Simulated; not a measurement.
A series of calculations on ZrPNH$_{5}$Cl$_{2}$F

**1. Relaxation**

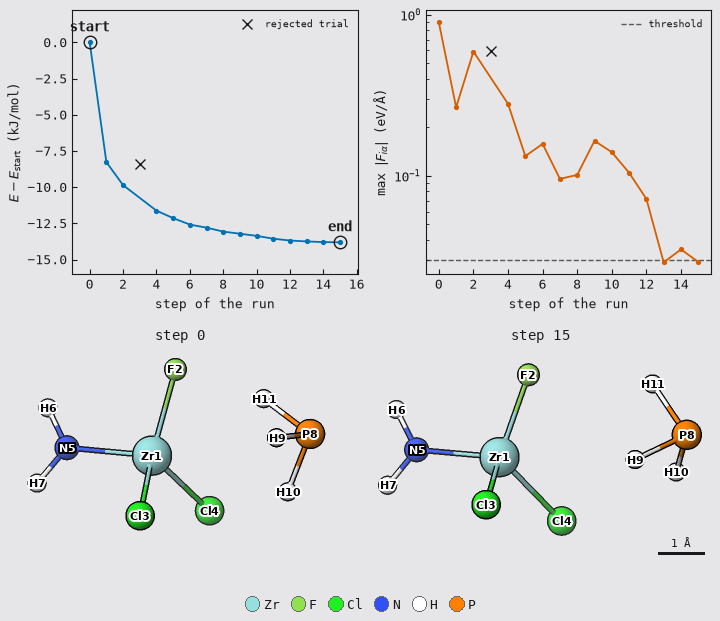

First and last geometry of a relaxation of ZrPNH$_{5}$Cl$_{2}$F, with the history of the run. The picture is a ball-and-stick view, seen from a free direction.

The run was meant to prepare an end point of a later path (reaction) calculation, from a guessed geometry; whether the relaxed structure still is that end point isn't judged here.

Level of theory: RKS B3LYP/def2-SVP.

Input
```yaml
crystal:
  periodic: [false, false, false]
  atoms:
    - { symbol: Zr, position_ang: [0.015587, -0.092442, -0.111594] }
    - { symbol: F, position_ang: [-0.148451, -0.179568, 1.830141] }
    - { symbol: Cl, position_ang: [2.164074, -0.324117, -1.09223] }
    - { symbol: Cl, position_ang: [-1.145476, 1.726766, -1.103396] }
    - { symbol: "N", position_ang: [-0.974363, -1.745047, -0.658349] }
    - { symbol: H, position_ang: [-1.548883, -2.31587, -0.035375] }
    - { symbol: H, position_ang: [-1.07126, -2.100846, -1.611785] }
    - { symbol: P, position_ang: [1.786546, 2.734795, 1.658415] }
    - { symbol: H, position_ang: [2.90555, 1.844479, 1.554047] }
    - { symbol: H, position_ang: [1.532311, 2.725145, 0.25147] }
    - { symbol: H, position_ang: [0.870264, 1.683505, 1.951055] }
basis:
  gaussian: { orbitals: def2-SVP }
hamiltonian:
  xc: b3lyp
relax:
  f_tol: 0.03
  max_steps: 50
```

Run as
```bash
dft run input.yaml --threads 4 --pin off --max-ram 5120MiB --backend cpu --events-out ev --progress --plain --runs-dir out
```

**What do the curves and the structures tell?**

It converged. After 14 accepted moves (15 points after the start) the energy has fallen by 13.8 kJ/mol. Largest force component: 0.9 eV/Å at the start, 0.029 eV/Å at the end. The line search rejected the trial step at point 3 of the run, counted from 0. H11 moves most after the best rigid fit: 0.84 Å. By element the largest moves are H 0.84 Å, P 0.49 Å, Cl 0.41 Å, N 0.28 Å, Zr 0.28 Å, F 0.21 Å. Near-neighbour distances that change, for instance: Zr1–H11 2.853 → 3.927 Å, Zr1–F2 1.951 → 1.903 Å, P8–H11 1.425 → 1.431 Å, Zr1–N5 2.003 → 2.007 Å. Bond angles that change, for instance: F2–Zr1–Cl3 118.9° → 113.3°, Cl3–Zr1–N5 104.7° → 108.1°, F2–Zr1–N5 101.1° → 104.5°.

**2. Relaxation**

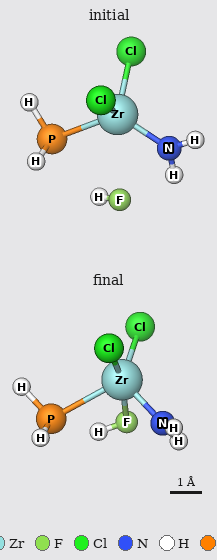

The structure of ZrPNH5Cl2F before (top) and after (bottom) a relaxation, at one scale.

Style: ball-and-stick. Shown at a tilt.

The run was meant to prepare an end point of a later path (reaction) calculation, from a guessed geometry; whether the relaxed structure still is that end point isn't judged here.

Theory: RKS B3LYP/def2-SVP.

Input file:
```yaml
crystal:
  periodic: [false, false, false]
  atoms:
    - { symbol: Zr, position_ang: [0.400689, 0.439657, -0.692654] }
    - { symbol: F, position_ang: [-0.160631, -0.335069, 2.339932] }
    - { symbol: Cl, position_ang: [2.209674, -0.152176, -2.093157] }
    - { symbol: Cl, position_ang: [-1.02917, 1.875225, -1.906271] }
    - { symbol: "N", position_ang: [-0.603982, -1.246266, -0.261163] }
    - { symbol: H, position_ang: [-0.899396, -1.560079, 0.662865] }
    - { symbol: H, position_ang: [-0.9415, -1.89973, -0.970584] }
    - { symbol: P, position_ang: [1.270091, 2.006024, 1.174836] }
    - { symbol: H, position_ang: [2.525057, 1.335382, 1.324949] }
    - { symbol: H, position_ang: [1.744124, 3.009254, 0.277157] }
    - { symbol: H, position_ang: [-0.129056, 0.484578, 2.776491] }
basis:
  gaussian: { orbitals: def2-SVP }
hamiltonian:
  xc: b3lyp
relax:
  f_tol: 0.03
  max_steps: 50
```

Launched with:
```bash
dft run input.yaml --threads 4 --pin off --max-ram 5120MiB --backend cpu --events-out ev --progress --plain --runs-dir out
```

> Summarise the run.

The atom that moves furthest after the best rigid fit is F2 (1.59 Å). By element the largest moves are F 1.59 Å, H 1.26 Å, Cl 0.84 Å, P 0.62 Å, N 0.47 Å, Zr 0.31 Å. Some distances before and after: Zr1–H11 3.510 → 2.686 Å, Zr1–F2 3.180 → 2.442 Å, P8–H11 2.615 → 2.116 Å, Zr1–P8 2.588 → 2.692 Å. New bonds form, among them: Zr1–F2 (3.18 → 2.44 Å). Among the angles between lasting bonds that change: N5–Zr1–P8 121.4° → 106.8°, Cl4–Zr1–P8 101.9° → 114.9°, Cl4–Zr1–N5 108.5° → 121.4°. Among other motions, groups turn about Zr1–N5 by about 60°. After 17 accepted moves (19 points after the start) the energy has fallen by 42.5 kJ/mol. The largest force component goes from 0.41 to 0.012 eV/Å. The line search rejected the trial steps at points 3, 15 of the run, counted from 0.

Limits of the set-up: the start holds two separate molecules, 2.2 Å apart at their closest, whose relative position is a soft coordinate and is computed without a dispersion correction.

**3. Path**

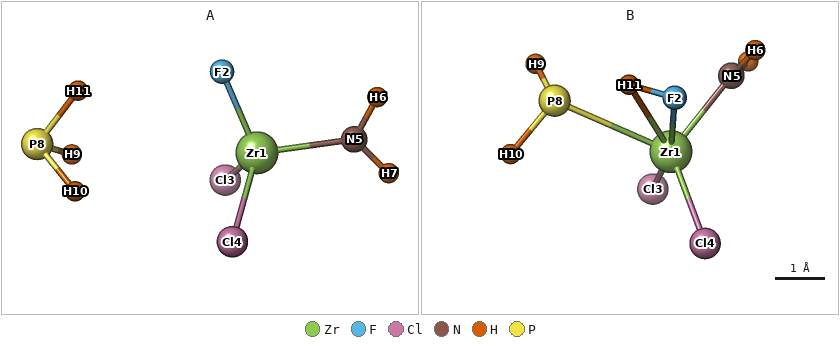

The two relaxed end points of a path for ZrPNH5Cl2F, made up at the start of ZrNH₂Cl₂F and PH3. A ball-and-stick model, seen at a tilt.

Level of theory: RKS B3LYP/def2-SVP.

Settings: 9 movable images; climbing image; force threshold 0.05 eV/Å; iteration limit 60.

Start:
```xyz
11

Zr   -0.0475   -0.3327   -0.2323
F    -0.2418   -0.2627    1.6592
Cl    2.1897   -0.7134   -0.9329
Cl   -0.8994    1.5873   -1.3402
N    -1.1523   -1.9125   -0.7912
H    -1.6775   -2.5173   -0.1576
H    -1.2832   -2.2480   -1.7472
P     2.1639    3.0198    1.8037
H     2.8182    1.9816    1.0694
H     1.1884    3.2479    0.7811
H     1.3275    2.1068    2.5203
```

End:
```xyz
11

Zr    0.1328    0.4712   -0.5914
F    -1.0903    0.7446    1.5041
Cl    1.6543    0.1447   -2.3577
Cl   -1.5974    1.8874   -1.4099
N    -0.2370   -1.4341   -0.0556
H    -0.9567   -1.7174    0.6107
H     0.1538   -2.2639   -0.5036
P     1.6503    1.5449    1.3563
H     2.8238    0.7458    1.3439
H     2.1787    2.7216    0.7591
H    -0.3262    1.1121    1.9763
```

Q: What barrier does the band find between them, and by what path?

A: Forward barrier 1.66 eV, backward barrier 0.07 eV, with image 7 at the top; the reaction energy is +1.59 eV. Breaking: P8–H11 (1.43 → 1.76 at the top → 2.12 Å). Forming: F2–H11 (2.97 → 1.11 at the top → 0.97 Å), Zr1–P8 (4.50 → 2.74 at the top → 2.69 Å). The band converged in 32 iterations, with a climbing image at the top. At the top, the vibrational analysis gives one imaginary mode (507i cm⁻¹), as a transition state must have.

Energies of the converged images:

```json
{"image": "0", "path (Å)": "0.00", "E (eV)": "0.000"}
{"image": "1", "path (Å)": "1.11", "E (eV)": "0.009"}
{"image": "2", "path (Å)": "2.22", "E (eV)": "0.020"}
{"image": "3", "path (Å)": "3.33", "E (eV)": "0.029"}
{"image": "4", "path (Å)": "4.44", "E (eV)": "0.039"}
{"image": "5", "path (Å)": "5.55", "E (eV)": "0.186"}
{"image": "6", "path (Å)": "6.66", "E (eV)": "0.835"}
{"image": "7", "path (Å)": "7.76", "E (eV)": "1.657"}
{"image": "8", "path (Å)": "8.02", "E (eV)": "1.626"}
{"image": "9", "path (Å)": "8.27", "E (eV)": "1.599"}
{"image": "10", "path (Å)": "8.52", "E (eV)": "1.590"}
```

The geometry at the top of the path:

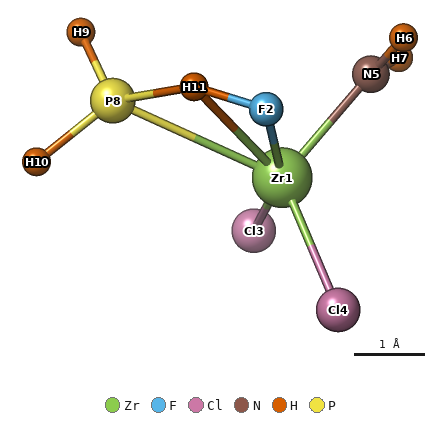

Limits of the set-up: the start holds two separate molecules, 3.0 Å apart at their closest, whose relative position is a soft coordinate and is computed without a dispersion correction.

Cost: 8.6 min on 4 threads of Intel(R) Xeon(R) 6975P-C (Granite Rapids), on a shared host, peak memory 0.47 GiB.
